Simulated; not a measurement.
C₃H₁₀OSi (SMILES CCOC[SiH3])

```xyz
15

C    -1.5609   -1.5744   -0.2240
C    -0.5691   -0.8896   -1.1411
O    -0.1436    0.3723   -0.6726
C     0.7447    0.3154    0.4181
Si    1.3267    2.0682    0.8044
H    -1.9108   -2.5035   -0.6809
H    -1.1181   -1.8295    0.7410
H    -2.4254   -0.9308   -0.0485
H    -1.0286   -0.6978   -2.1138
H     0.3070   -1.5340   -1.3086
H     0.2737   -0.1164    1.3137
H     1.6150   -0.3195    0.1839
H     2.0333    2.6520   -0.3644
H     0.1712    2.9305    1.1617
H     2.2632    2.0065    1.9601
```

Geometry: PBE0-D4/def2-TZVP.

All numbers below come from RKS PBE0-D4/def2-TZVPP.

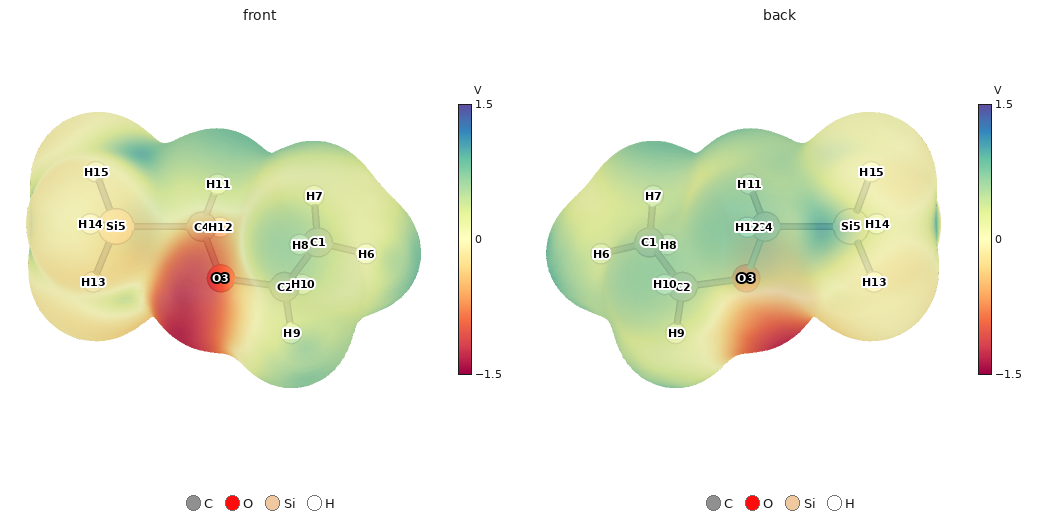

Figure 1. The electrostatic potential painted on the density surface at 0.002 e/bohr³, seen from the front and from behind; red is negative and blue positive.

Which sites attract a positive test charge, and which a negative one?

A positive charge is drawn to the negative regions and a negative charge to the positive ones. The most negative region (about −1.3 V) lies over O3, the most positive (about +0.9 V) over Si5. O3 is a likely acceptor of a hydrogen bond.

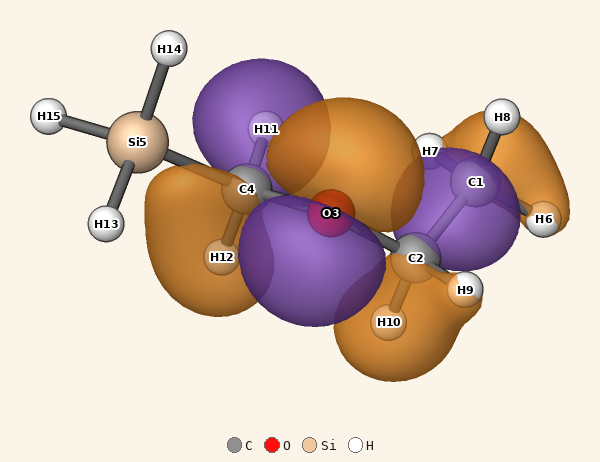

Figure 2. The HOMO at ±0.08 Å⁻³ᐟ² (orange and purple are the two phases), seen at a tilt.

Describe this orbital and give its energy.

Its weight (Hirshfeld) is mainly on O3 (about 55 %), C4 (about 10 %), C2 (about 10 %), C1 (about 5 %) and H11 (about 5 %). Its energy is −7.53 eV.

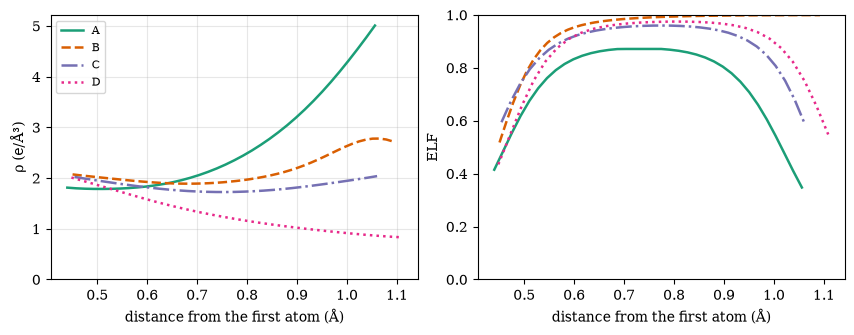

Figure 3. Electron density and ELF along straight lines between neighbouring atoms. The curves leave out the atomic cores.

Which curve belongs to which contact (C–C, C–H, C–O and C–Si)? The first atom named is at distance zero.

Curve A: C–O (1.41 Å): the density is about 2.1 e/Å³ at the midpoint, with its minimum of 1.8 e/Å³ about 0.5 Å from C; the ELF peaks at about 0.85 between the atoms, as expected for a polar covalent bond. Curve B: C–H (1.09 Å): the density is about 2 e/Å³ at the midpoint; the ELF climbs to about 1 towards the hydrogen, as it does in any bond to H: an ordinary covalent bond to hydrogen. Curve C: C–C (1.51 Å): ρ is about 1.7 e/Å³ halfway; the ELF peaks at about 0.95 between the atoms; localised, covalent bonding. Curve D: C–Si (1.89 Å): ρ at the midpoint is about 0.97 e/Å³; the ELF peaks at about 1 between the atoms; a shared electron pair.

The PBE0-D4/def2-TZVPP single point behind this (15 atoms in its input) took 3.3 s (wall time) on 4 threads of Arm Neoverse V2. The command was `dft run in.yaml --threads 4 --pin off --events-out ev --progress --plain --max-ram 10444MiB`. The host was shared with other jobs. The program was a development build.
